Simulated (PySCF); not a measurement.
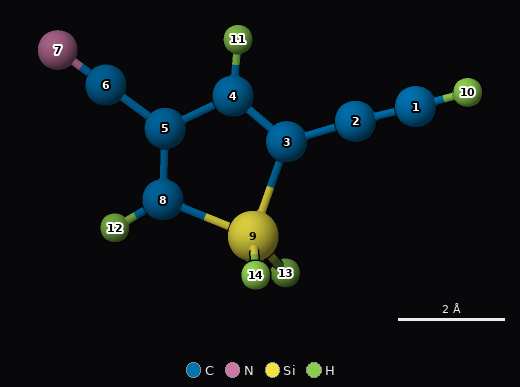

The structure (ball-and-stick view, seen at a tilt; atoms are numbered from 1 in the order of the input). Bond lengths as drawn: C–C 1.20 to 1.46 Å, C–H 1.05 to 1.08 Å, C–N 1.15 Å, C–Si 1.89 to 1.91 Å and H–Si 1.46 Å.

Excited-state calculation of C7H5NSi

C7H5NSi, computed with TDDFT PBE0/def2-SVPD, vertical, gas phase, core orbitals frozen in the response (PySCF 2.14.0).

The run did not end well. The geometry comes from this level: GFN2-xTB.

Input file:
```
{"job": {"kind": "uv", "xc": "PBE0", "basis": "def2-SVPD", "nstates": 1, "ntriplets": 0, "tda": false, "scf": {"damp": 0.9, "max_cycle": 100}, "max_iter": 2}, "charge": 0, "multiplicity": 1}
C      3.438147     0.137098    -0.337446
C      2.241642     0.084754    -0.216345
C      0.861779    -0.023345    -0.034785
C     -0.048618     0.754634    -0.656191
C     -1.440467     0.476747    -0.326292
C     -2.467043     1.238047    -0.924413
N     -3.303309     1.855615    -1.409570
C     -1.671962    -0.519944     0.557145
Si    -0.028496    -1.265717     1.103187
H      4.478123     0.200973    -0.458692
H      0.195174     1.539454    -1.357230
H     -2.670244    -0.791217     0.856377
H      0.150894    -2.647815     0.665574
H      0.263702    -1.039757     2.516514
```

The first line tells a small driver script what to run in PySCF; the rest is the geometry in Å.

Command:
```bash
OMP_NUM_THREADS=1 python <driver script> task.json out
```

Log:
```
damping 0.90 in the first 6 cycles
final grid: 128240 points
cycle   1  E = -612.9823506766  dE =  1.447e+00  |g| = 4.844e-01  |ddm| = 1.523e+01
cycle   2  E = -613.0103621029  dE = -2.801e-02  |g| = 3.552e-01  |ddm| = 3.486e-01
cycle   3  E = -613.0243523430  dE = -1.399e-02  |g| = 2.717e-01  |ddm| = 2.843e-01
cycle   4  E = -613.0319159748  dE = -7.564e-03  |g| = 2.154e-01  |ddm| = 2.371e-01
cycle   5  E = -613.0363263341  dE = -4.410e-03  |g| = 1.755e-01  |ddm| = 2.007e-01
cycle   6  E = -613.0373656268  dE = -1.039e-03  |g| = 1.788e-01  |ddm| = 1.644e+00
cycle   7  E = -613.0188959244  dE =  1.847e-02  |g| = 3.424e-01  |ddm| = 1.024e+00
cycle   8  E = -613.0442495699  dE = -2.535e-02  |g| = 6.586e-02  |ddm| = 5.478e-01
cycle   9  E = -613.0453505382  dE = -1.101e-03  |g| = 6.882e-03  |ddm| = 1.898e-01
cycle  10  E = -613.0453604756  dE = -9.937e-06  |g| = 3.621e-03  |ddm| = 1.916e-02
cycle  11  E = -613.0453641047  dE = -3.629e-06  |g| = 9.247e-04  |ddm| = 9.898e-03
cycle  12  E = -613.0453642818  dE = -1.770e-07  |g| = 4.256e-04  |ddm| = 2.569e-03
cycle  13  E = -613.0453643246  dE = -4.286e-08  |g| = 1.445e-04  |ddm| = 1.234e-03
cycle  14  E = -613.0453643300  dE = -5.350e-09  |g| = 3.574e-05  |ddm| = 3.732e-04
cycle  15  E = -613.0453643303  dE = -3.236e-10  |g| = 1.282e-05  |ddm| = 1.828e-04
converged SCF energy = -613.0453643303

Static polarisability (au): isotropic 115.308, principal 66.726 113.192 166.005

Singlet excitations
state   eV       nm        f      main configurations
  1   3.5986    344.5   0.12800   H->L 0.97
```

Outcome:

```tsv
quantity	value
outcome	not converged
total energy	−613.045364 hartree
HOMO	−7.04 eV
LUMO	−2.87 eV
dipole moment	4.04 D
mean polarisability	115.31 a.u.
lowest excitation	3.60 eV
hardware	1 CPU thread, shared host
wall time	15 s
peak memory	0.98 GiB
```

Some settings of this run were drawn to be unusual or wrong. The run did not converge. At least one of its steps failed, so the values that rest on that step are not results. Checks after the run noted: response equations did not converge.

Hardware: one thread of AMD EPYC 9R45. The machine was shared with other jobs.
